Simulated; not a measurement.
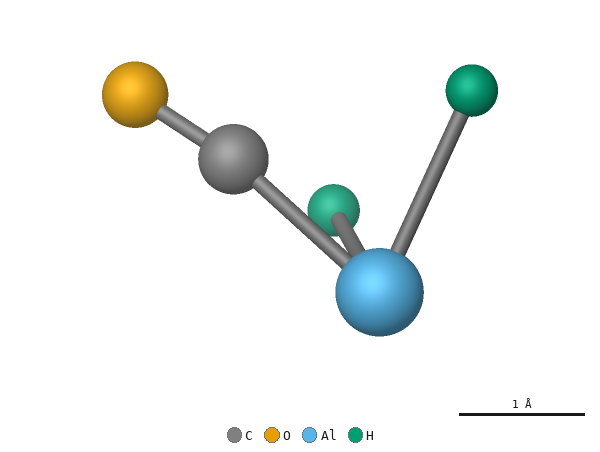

The structure as it stands in the input.

Input file:

```yaml
crystal:
  periodic: [false, false, false]
  atoms:
    - {symbol: C, position_ang: [-0.467105, -0.101440, 0.408285]}
    - {symbol: O, position_ang: [-1.354516, -0.519888, 0.526144]}
    - {symbol: Al, position_ang: [1.075329, 0.519985, 0.439872]}
    - {symbol: H, position_ang: [0.417478, -0.973524, -0.302881]}
    - {symbol: H, position_ang: [0.328814, 1.074867, -1.071421]}
basis:
  gaussian: {orbitals: def2-SVPD}
total_charge: -1
hamiltonian: {xc: pbe, dispersion: d4}
relax: {f_tol: 0.03, max_steps: 250}
```

It was started with:

```sh
dft run in.yaml --threads 2 --pin off --events-out ev --progress --plain --max-ram 4352MiB
```

Output (its end):

```
mean field -9701.42148352 eV, -356.5206636596 hartree, gradient 2.2e-5 eV, S^2 0.000000; 1 other end points of the search recorded, 0 dependent functions left out
the calculation of the forces begins
reference -9701.42153047 eV, -356.5206653851 hartree; 15, 15 occupied and 68, 68 virtual orbitals, 711 factors
Total energy: -9701.51320285 eV, -356.5240342828 hartree
Atom 0 at    -0.586908    -0.189720     0.429983 Å, force     0.010098    -0.001252     0.005408 eV/Å
Atom 1 at    -1.610125    -0.771337     0.716795 Å, force    -0.011096    -0.006566    -0.006690 eV/Å
Atom 2 at     1.182766     0.642583     0.303730 Å, force     0.018514     0.017235     0.002459 eV/Å
Atom 3 at     0.341218    -0.931172    -0.275125 Å, force    -0.014062    -0.005923    -0.000681 eV/Å
Atom 4 at     0.673048     1.249645    -1.175384 Å, force    -0.003453    -0.003495    -0.000496 eV/Å
Dipole moment:    -0.422981    -0.142566     0.075352 e Å
```

The run behind this (5 atoms in its input) took 12 s of wall time on 2 threads of Arm Neoverse V1. The host was shared, so the time is rough. The program was a development build.
